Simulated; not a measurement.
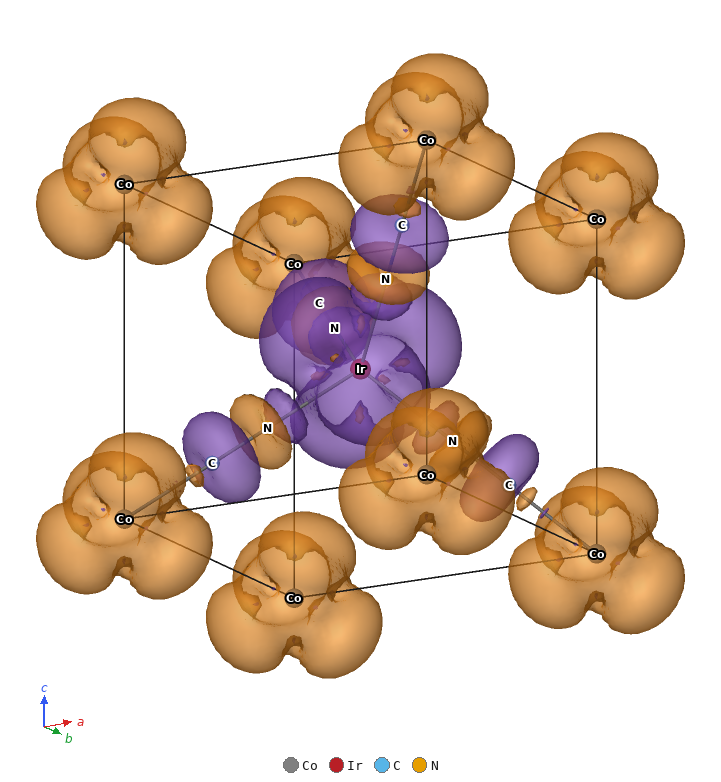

Figure 1: CoIrC₄N₄. Isosurfaces of the spin density (up minus down) at +0.015 (orange) and −0.015 e/Å³ (purple), seen at an oblique angle. Sticks mark near contacts.

Space group P-43m; a structure generated by program, which may or may not match a known phase; spin-polarised.

Computed with DFT PBE, scalar-relativistic, plane waves, PAW.

Core electrons are frozen (PAW), and the valence fields are smoothed inside the atomic spheres.

> Which atoms carry the moments, and with what signs?

The largest spin moments sit on Co: +1.4 μB; Ir: −0.9 μB in one cell of 10 atoms: ferrimagnetic (opposed moments on unlike sites) in this solution. The cell of the calculation (10 atoms) carries 0.0 μB of net spin moment.

Timing: the PBE cell relaxation behind this (10 atoms in its input) took 1.7 min on one thread of Intel Xeon 6975P-C (Granite Rapids), with a peak memory of 0.67 GiB. The host was shared, so the time is rough. The program was a development build.
